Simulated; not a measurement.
# STM images of Pb(311)

Constant-current images of Pb(311), simulated with r²SCAN, 18 × 10 k-points in the plane, at a sample bias of −1.2 V and +1.2 V. Heights count from the topmost atom.

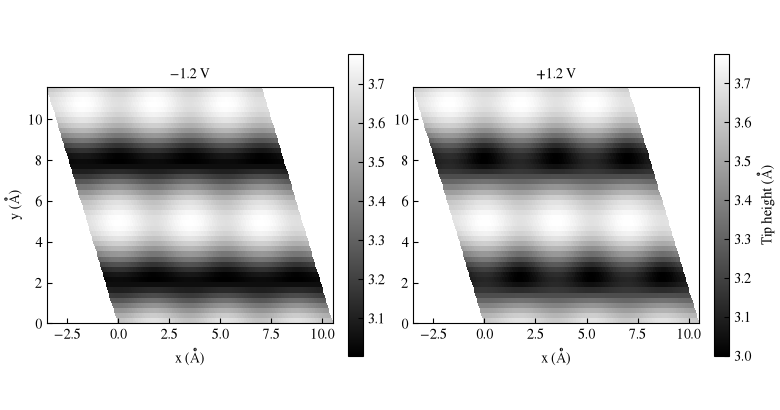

At −1.2 V, where electrons tunnel out of filled states of the sample, the tip stands highest over a Pb atom of the outermost layer, and its height varies by 0.77 Å. At +1.2 V, where electrons tunnel into empty states of the sample, the tip stands highest over a Pb atom of the outermost layer, and its height varies by 0.77 Å. Both polarities show the maximum at the same kind of site. The images rest on the density of states at the tip's centre (Tersoff–Hamann), without a real tip's shape or forces.

Cost of the run (SCF and DOS, r2SCAN, Pb, 7 atoms, k-mesh 18×10×1, cutoff 500 eV): 3.6 min of wall time on 4 threads of Arm Neoverse V2, shared host.
